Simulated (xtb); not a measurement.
# Calculation of the molecule and its ions, with input and output: CH7NSi2 (part 2 of 2)

Continued. System: CH7NSi2. Method: GFN1-xTB (xtb 6.7.1). The run did not end well. The geometry was optimised with GFN1-xTB.

Geometry of the input (Å):
```
Si -0.9949  1.1040  -0.2005
C  -0.4739  -0.7037  -0.3098
N  0.4761  -0.0937  0.8776
Si 1.3510  -0.9343  -0.3688
H  -2.1007  1.3788  -1.1353
H  -1.5406  1.4547  1.0959
H  0.0669  1.9904  -0.6364
H  -1.1085  -1.5285  0.0285
H  0.2105  -0.3623  1.8159
H  1.9027  -2.2157  -0.0107
H  2.2113  -0.0896  -1.1564
```

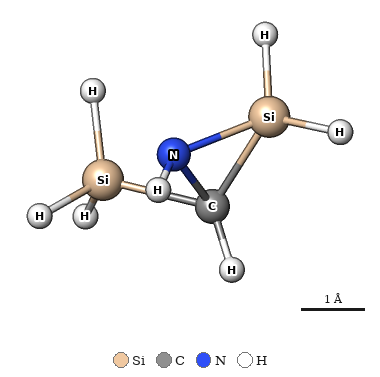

**Figure 1.** The structure (ball-and-stick view, seen at a tilt).

Log, continued
```
  63   -211.9534718 -0.120008E+03  0.319E+01    0.47       1.0  T
  64    -17.6573068  0.194296E+03  0.141E+01    0.16       1.0  T
  65   -224.0281620 -0.206371E+03  0.527E+01    1.70       1.0  T
  66   -225.6287675 -0.160061E+01  0.360E+01    0.31       1.0  T
  67   -222.2411178  0.338765E+01  0.298E+02  192.29       1.0  T
  68   -221.6383664  0.602751E+00  0.639E+02  835.61       1.0  T
  69   -221.5598207  0.785456E-01  0.837E+02 1392.04       1.0  T
  70   -221.5573384  0.248232E-02  0.840E+02 1402.08       1.0  T
  71   -221.6070632 -0.497248E-01  0.731E+02 1037.19       1.0  T
  72   -221.5646763  0.423870E-01  0.439E+02  307.79       1.0  T
  73   -223.0901856 -0.152551E+01  0.801E+01    9.32       1.0  T
  74   -222.6302386  0.459947E+00  0.354E+02   43.38       1.0  T
  75   -223.1443259 -0.514087E+00  0.290E+02   20.89       1.0  T
  76   -223.5066303 -0.362304E+00  0.122E+02   16.38       1.0  T
  77   -223.4838006  0.228296E-01  0.105E+02   20.96       1.0  T
  78   -223.2517289  0.232072E+00  0.168E+02   34.77       1.0  T
  79   -223.2822832 -0.305543E-01  0.124E+02   35.07       1.0  T
  80   -222.8424042  0.439879E+00  0.705E+01   32.89       1.0  T
  81   -222.8510400 -0.863573E-02  0.733E+01   36.15       1.0  T
  82   -225.9017299 -0.305069E+01  0.393E+01    4.44       1.0  T
  83   -221.8607629  0.404097E+01  0.465E+01   16.16       1.0  T
  84   -220.3843829  0.147638E+01  0.625E+01   41.73       1.0  T
  85   -229.6318649 -0.924748E+01  0.366E+01    0.60       1.0  T
  86   -217.8357021  0.117962E+02  0.406E+01   16.94       1.0  T
  87   -224.0284159 -0.619271E+01  0.561E+01    7.15       1.0  T
  88   -222.8266355  0.120178E+01  0.835E+01   49.03       1.0  T
  89   -220.9125411  0.191409E+01  0.627E+01   40.45       1.0  T
  90   -226.4748847 -0.556234E+01  0.348E+01    2.67       1.0  T
  91   -215.9498352  0.105250E+02  0.156E+02   62.70       1.0  T
  92   -216.1993054 -0.249470E+00  0.107E+02   19.37       1.0  T
  93   -217.6407983 -0.144149E+01  0.963E+01    9.61       1.0  T
  94   -210.0283488  0.761245E+01  0.600E+01    0.53       1.0  T
  95   -218.1237807 -0.809543E+01  0.101E+02    1.78       1.0  T
  96   -218.1979261 -0.741453E-01  0.156E+02    3.27       1.0  T
  97   -218.5491128 -0.351187E+00  0.207E+02    1.25       1.0  T
  98   -215.9251261  0.262399E+01  0.138E+02    8.13       1.0  T
  99   -223.5594199 -0.763429E+01  0.800E+01    2.24       1.0  T
 100   -223.2141410  0.345279E+00  0.159E+02   10.74       1.0  T
 101   -217.7439729  0.547017E+01  0.668E+01    8.98       1.0  T
 102   -223.3896697 -0.564570E+01  0.528E+01    0.85       1.0  T
 103   -222.6780363  0.711633E+00  0.182E+02   20.78       1.0  T
 104   -223.6763814 -0.998345E+00  0.121E+02    9.23       1.0  T
 105   -223.5286489  0.147733E+00  0.882E+01   20.81       1.0  T
 106   -222.5325856  0.996063E+00  0.653E+01   30.74       1.0  T
 107   -231.0639385 -0.853135E+01  0.322E+01    1.17       1.0  T
 108   -218.7542338  0.123097E+02  0.403E+01   16.96       1.0  T
 109   -231.6449052 -0.128907E+02  0.355E+01    1.93       1.0  T
 110   -222.0549879  0.958992E+01  0.449E+01   18.29       1.0  T
 111   -222.1399358 -0.849479E-01  0.726E+01   53.70       1.0  T
 112   -219.6368429  0.250309E+01  0.624E+01   45.22       1.0  T
 113   -227.2376534 -0.760081E+01  0.381E+01    4.49       1.0  T
 114   -222.7200744  0.451758E+01  0.850E+01   56.91       1.0  T
 115   -221.2034241  0.151665E+01  0.656E+01   48.32       1.0  T
 116   -119.2857500  0.101918E+03  0.480E+01    2.31       1.0  T
 117   -222.6441180 -0.103358E+03  0.902E+01   68.49       1.0  T
 118   -215.4056350  0.723848E+01  0.620E+01   48.57       1.0  T
 119   -229.3725935 -0.139670E+02  0.369E+01    1.62       1.0  T
 120   -222.5576235  0.681497E+01  0.826E+01   61.00       1.0  T
 121   -224.4890723 -0.193145E+01  0.389E+01   17.78       1.0  T
 122   -231.2136945 -0.672462E+01  0.391E+01    1.31       1.0  T
 123   -225.9811496  0.523254E+01  0.389E+01   11.78       1.0  T
 124   -218.3359093  0.764524E+01  0.635E+01   50.16       1.0  T
 125   -221.2106656 -0.287476E+01  0.679E+01   55.62       1.0  T
 126   -216.8038177  0.440685E+01  0.628E+01   49.94       1.0  T
 127   -226.4147029 -0.961089E+01  0.377E+01   11.20       1.0  T
 128   -228.0712046 -0.165650E+01  0.383E+01    3.89       1.0  T
 129   -221.7906146  0.628059E+01  0.714E+01   58.58       1.0  T
 130   -214.4308269  0.735979E+01  0.623E+01   48.84       1.0  T
 131   -227.5034561 -0.130726E+02  0.370E+01    6.16       1.0  T
 132   -225.9288809  0.157458E+01  0.383E+01   14.52       1.0  T
 133   -227.1675065 -0.123863E+01  0.381E+01    7.14       1.0  T
 134   -174.9723393  0.521952E+02  0.588E+01   10.04       1.0  T
 135   -223.0862837 -0.481139E+02  0.393E+01   29.83       1.0  T
 136   -230.3556884 -0.726940E+01  0.367E+01    1.33       1.0  T
 137   -136.5032123  0.938525E+02  0.461E+01    3.91       1.0  T
 138   -228.0499184 -0.915467E+02  0.371E+01    6.31       1.0  T
 139   -182.2924168  0.457575E+02  0.617E+01   39.12       1.0  T
 140   -225.0556807 -0.427633E+02  0.385E+01   27.89       1.0  T
 141   -230.2873211 -0.523164E+01  0.369E+01    1.36       1.0  T
 142   -220.1412691  0.101461E+02  0.406E+01   33.98       1.0  T
 143   -228.6830082 -0.854174E+01  0.380E+01    4.03       1.0  T
 144   -179.2996444  0.493834E+02  0.614E+01   28.50       1.0  T
 145   -226.5611603 -0.472615E+02  0.371E+01   18.62       1.0  T
 146   -229.4343564 -0.287320E+01  0.369E+01    3.45       1.0  T
 147   -178.1955284  0.512388E+02  0.433E+01   17.20       1.0  T
 148   -229.1427194 -0.509472E+02  0.374E+01    3.89       1.0  T
 149   -144.2533489  0.848894E+02  0.460E+01    5.96       1.0  T
 150   -228.0045155 -0.837512E+02  0.369E+01    7.31       1.0  T
 151   -204.9583298  0.230462E+02  0.420E+01   35.13       1.0  T
 152   -227.3998699 -0.224415E+02  0.375E+01   10.08       1.0  T
 153   -223.7037587  0.369611E+01  0.400E+01   31.23       1.0  T
 154   -226.6357369 -0.293198E+01  0.381E+01   15.81       1.0  T
 155   -225.7189656  0.916771E+00  0.389E+01   22.78       1.0  T
 156   -226.2633702 -0.544405E+00  0.385E+01   18.82       1.0  T
 157   -226.0372146  0.226156E+00  0.387E+01   20.60       1.0  T
 158   -226.0843464 -0.471317E-01  0.387E+01   20.27       1.0  T
 159   -226.0888674 -0.452100E-02  0.387E+01   20.23       1.0  T
 160   -226.0266789  0.621885E-01  0.387E+01   20.47       1.0  T
 161   -226.1580066 -0.131328E+00  0.384E+01   19.23       1.0  T
 162   -226.1860899 -0.280833E-01  0.383E+01   18.74       1.0  T
 163   -226.2538439 -0.677539E-01  0.382E+01   18.08       1.0  T
 164   -226.2698209 -0.159771E-01  0.382E+01   17.89       1.0  T
 165   -226.2052005  0.646204E-01  0.383E+01   18.55       1.0  T
 166   -226.1173933  0.878072E-01  0.384E+01   19.58       1.0  T
 167   -225.9088062  0.208587E+00  0.387E+01   21.93       1.0  T
 168   -225.7388236  0.169983E+00  0.388E+01   24.37       1.0  T
 169   -225.6187568  0.120067E+00  0.388E+01   27.38       1.0  T
 170   -226.0549557 -0.436199E+00  0.379E+01   26.79       1.0  T
 171   -227.1631432 -0.110819E+01  0.354E+01   18.45       1.0  T
 172   -228.5558061 -0.139266E+01  0.324E+01    7.92       1.0  T
 173   -229.7524708 -0.119666E+01  0.303E+01    4.08       1.0  T
 174   -230.2182060 -0.465735E+00  0.292E+01    3.69       1.0  T
 175   -231.1471203 -0.928914E+00  0.266E+01    2.60       1.0  T
 176   -231.5592942 -0.412174E+00  0.234E+01    0.24       1.0  T
 177   -230.4531380  0.110616E+01  0.197E+01    3.45       1.0  T
 178   -221.5442079  0.890893E+01  0.762E+01   76.66       1.0  T
 179   -230.3994214 -0.885521E+01  0.230E+01    3.18       1.0  T
 180   -222.5458425  0.785358E+01  0.898E+01   68.14       1.0  T
 181   -184.3034837  0.382424E+02  0.210E+01    9.85       1.0  T
 182   -223.8664750 -0.395630E+02  0.417E+01    9.96       1.0  T
 183   -224.2096070 -0.343132E+00  0.334E+01    3.91       1.0  T
 184   -221.4578515  0.275176E+01  0.396E+01    6.05       1.0  T
 185   -220.8730086  0.584843E+00  0.413E+01    6.02       1.0  T
 186   -217.7298689  0.314314E+01  0.491E+01    5.35       1.0  T
 187   -218.1265549 -0.396686E+00  0.452E+01    2.80       1.0  T
 188   -221.0296637 -0.290311E+01  0.408E+01    1.57       1.0  T
 189   -217.6213678  0.340830E+01  0.508E+01    6.07       1.0  T
 190   -218.8130795 -0.119171E+01  0.426E+01    2.09       1.0  T
 191   -222.0579478 -0.324487E+01  0.378E+01    1.10       1.0  T
 192   -218.2181874  0.383976E+01  0.448E+01    4.26       1.0  T
 193   -221.4043971 -0.318621E+01  0.371E+01    1.24       1.0  T
 194   -226.3325091 -0.492811E+01  0.318E+01    0.15       1.0  T
 195   -221.2755982  0.505691E+01  0.380E+01    1.89       1.0  T
 196   -103.3102122  0.117965E+03  0.255E+01    0.61       1.0  T
 197   -220.4671744 -0.117157E+03  0.344E+01    0.48       1.0  T
 198   -210.6093000  0.985787E+01  0.376E+01    6.17       1.0  T
 199   -227.1871274 -0.165778E+02  0.344E+01    1.26       1.0  T
 200   -230.7408345 -0.355371E+01  0.248E+01    1.50       1.0  T
 201   -222.8791854  0.786165E+01  0.976E+01   57.73       1.0  T
 202   -223.7620907 -0.882905E+00  0.245E+01    9.59       1.0  T
 203   -223.9781842 -0.216093E+00  0.197E+01    5.81       1.0  T
 204   -224.0864044 -0.108220E+00  0.178E+01    4.33       1.0  T
 205   -224.0863894  0.149779E-04  0.170E+01    4.12       1.0  T
 206   -224.0219848  0.644046E-01  0.168E+01    4.52       1.0  T
 207   -223.9764691  0.455157E-01  0.168E+01    4.84       1.0  T
 208   -223.9732970  0.317217E-02  0.167E+01    4.88       1.0  T
 209   -223.9787837 -0.548675E-02  0.168E+01    4.84       1.0  T
 210   -223.9869527 -0.816897E-02  0.168E+01    4.77       1.0  T
 211   -224.0132714 -0.263188E-01  0.167E+01    4.49       1.0  T
 212   -224.1712812 -0.158010E+00  0.164E+01    2.63       1.0  T
 213   -223.4853284  0.685953E+00  0.227E+01    1.94       1.0  T
 214   -226.0359416 -0.255061E+01  0.212E+01    1.01       1.0  T
 215   -221.3248991  0.471104E+01  0.258E+01    2.49       1.0  T
 216   -159.3348706  0.619900E+02  0.305E+01    0.34       1.0  T
 217   -220.3444767 -0.610096E+02  0.348E+01    4.86       1.0  T
 218    -32.5544509  0.187790E+03  0.289E+01    0.66       1.0  T
 219    -23.6283609  0.892609E+01  0.270E+01    1.16       1.0  T
 220   -213.9920200 -0.190364E+03  0.307E+01    2.46       1.0  T
 221   -222.7527044 -0.876068E+01  0.631E+01   26.13       1.0  T
 222   -212.3562790  0.103964E+02  0.340E+01    3.45       1.0  T
 223   -231.0594897 -0.187032E+02  0.281E+01    1.93       1.0  T
 224   -222.6754673  0.838402E+01  0.783E+01   47.26       1.0  T
 225   -223.2922423 -0.616775E+00  0.230E+01    5.28       1.0  T
 226   -223.4685703 -0.176328E+00  0.223E+01    5.68       1.0  T
 227   -226.4013705 -0.293280E+01  0.191E+01    0.48       1.0  T
 228   -224.7304693  0.167090E+01  0.202E+01    1.72       1.0  T
 229   -223.2119469  0.151852E+01  0.258E+01    3.60       1.0  T
 230   -223.2785658 -0.666188E-01  0.223E+01    1.45       1.0  T
 231   -224.1163102 -0.837744E+00  0.388E+01    2.01       1.0  T
 232   -226.0670954 -0.195079E+01  0.164E+01    0.46       1.0  T
 233   -222.2894260  0.377767E+01  0.236E+01    1.15       1.0  T
 234   -222.2843334  0.509263E-02  0.275E+01    1.75       1.0  T
 235   -222.2862281 -0.189469E-02  0.230E+01    1.67       1.0  T
 236   -222.3628302 -0.766021E-01  0.253E+01    2.26       1.0  T
 237   -222.1088423  0.253988E+00  0.233E+01    1.69       1.0  T
 238   -222.4211898 -0.312348E+00  0.246E+01    2.98       1.0  T
 239   -222.2261781  0.195012E+00  0.243E+01    2.91       1.0  T
 240   -222.4161887 -0.190011E+00  0.249E+01    3.12       1.0  T
 241   -222.3665475  0.496411E-01  0.251E+01    3.08       1.0  T
 242   -222.4158448 -0.492973E-01  0.255E+01    3.08       1.0  T
 243   -222.4170119 -0.116707E-02  0.258E+01    3.08       1.0  T
 244   -222.4308169 -0.138050E-01  0.260E+01    3.08       1.0  T
 245   -222.4341635 -0.334665E-02  0.262E+01    3.08       1.0  T
 246   -222.4400700 -0.590653E-02  0.264E+01    3.09       1.0  T
 247   -222.4418861 -0.181606E-02  0.265E+01    3.11       1.0  T
 248   -222.4409268  0.959317E-03  0.267E+01    3.17       1.0  T
 249   -222.4142523  0.266744E-01  0.265E+01    3.32       1.0  T
 250   -222.2557261  0.158526E+00  0.253E+01    3.48       1.0  T
     SCC iter.                  ...        0 min,  0.612 sec
     gradient                   ...        0 min,  0.013 sec
------------------------------------------------------------------------
empirical EA shift (eV):    4.8455
delta SCC EA (eV): 5691.8927
------------------------------------------------------------------------
########################################################################
[ERROR] Program stopped due to fatal error
-3- Calculation terminated
-2- xtb_calculator_singlepoint: Electronic structure method terminated
-1- scf: Self consistent charge iterator did not converge
########################################################################
```

Standard error
```
ERROR STOP
Error termination. Backtrace:
abnormal termination of xtb
```

What the run reported

```json
{"quantity": "outcome", "value": "not converged"}
{"quantity": "electrons treated", "value": "24"}
{"quantity": "total energy", "value": "−12.779312 hartree"}
{"quantity": "dispersion energy", "value": "−0.003925 hartree"}
{"quantity": "basis functions", "value": "42"}
{"quantity": "wall time", "value": "0.91 s"}
{"quantity": "peak memory", "value": "0.073 GiB"}
```

Diagnosis

Settings noted for this run: method = gfn1-xtb; task = vipea; x = {"accuracy": 0.1}; geo = {"prev": "A"}. The run did not converge. Its last values aren't those of a finished run.

Hardware: one thread of Intel Xeon at 2.5 GHz (Skylake/Cascade Lake). The host was shared with other jobs.
